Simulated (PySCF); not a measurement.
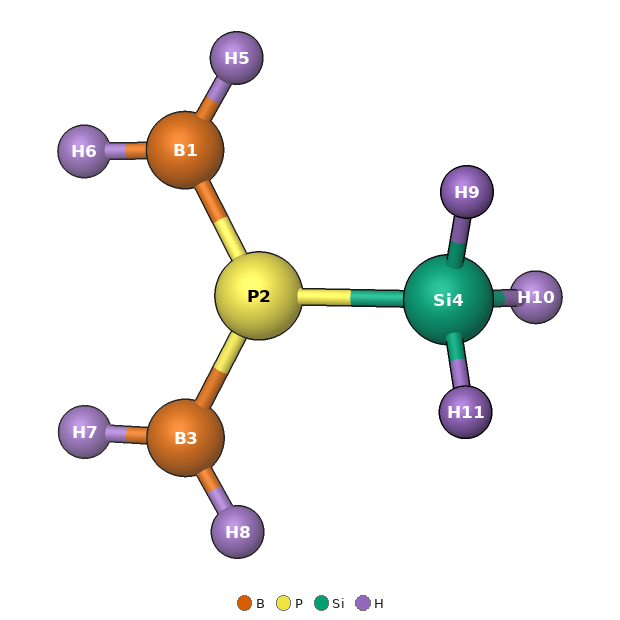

Computed geometry: PBE0-D3(BJ)/def2-SVP optimisation. No frequency run is at hand to confirm it as a minimum. Level of theory: B3LYP/6-31G* indirect spin-spin coupling, non-relativistic, gas phase (PySCF 2.14.0). Isotopes: 11B, 1H, 31P, 29Si.

Give the spin–spin coupling constants of these pairs, with the number of bonds between them: B1/H5, B1/P2, P2/Si4, B3/H8, B3/H7, Si4/H9, B1/B3, P2/H7, B3/Si4, B1/H11, B3/H5.

```json
{"pair": "B1, H5", "bonds apart": "1", "J (Hz)": "162.9"}
{"pair": "B1, P2", "bonds apart": "1", "J (Hz)": "108.9"}
{"pair": "P2, Si4", "bonds apart": "1", "J (Hz)": "−53.7"}
{"pair": "B3, H8", "bonds apart": "1", "J (Hz)": "163.0"}
{"pair": "B3, H7", "bonds apart": "1", "J (Hz)": "166.5"}
{"pair": "Si4, H9", "bonds apart": "1", "J (Hz)": "−195.2"}
{"pair": "B1, B3", "bonds apart": "2", "J (Hz)": "4.0"}
{"pair": "P2, H7", "bonds apart": "2", "J (Hz)": "15.2"}
{"pair": "B3, Si4", "bonds apart": "2", "J (Hz)": "−3.5"}
{"pair": "B1, H11", "bonds apart": "3", "J (Hz)": "4.7"}
{"pair": "B3, H5", "bonds apart": "3", "J (Hz)": "6.3"}
```

The B3LYP/6-31G* indirect spin-spin coupling run behind this (11 atoms in its input) needed 7.3 s (wall time) on one thread (processor not recorded).
